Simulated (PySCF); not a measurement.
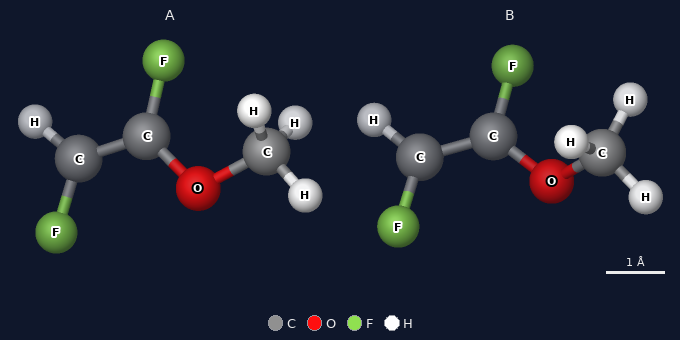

Two geometries of C₃H₄F₂O, drawn at one scale. One is the start of a relaxation, the other its converged end. A ball-and-stick model, seen at a tilt.

These are results of PBE0-D3(BJ)/def2-SVP geometry optimisation, gas phase (PySCF), not measurements. 

### Which one is relaxed?

Structure B is the relaxed one. The start comes from MMFF94s. Over 19 geometry steps the energy falls by 0.250 eV. Largest force component: 2.3 eV/Å at the start, 0.008 eV/Å at the end. The largest moves after the best rigid fit, 0.70 Å, are those of F and H atoms. By element the largest moves are H 0.70 Å, F 0.69 Å, O 0.57 Å, C 0.34 Å. Some distances before and after: C–O 1.379 → 1.323 Å, C–F 1.346 → 1.330 Å, C–H 1.078 → 1.090 Å, C–H 1.096 → 1.103 Å. Bond angles that change, for instance: O–C–F 120.8° → 115.0°, C–O–C 111.2° → 116.2°, F–C–H 111.6° → 116.0°. Among other motions, groups turn about C–O by about 55°.

The PBE0-D3(BJ)/def2-SVP geometry optimisation behind this (10 atoms in its input) needed 59 s (wall time) on one thread (processor not recorded).
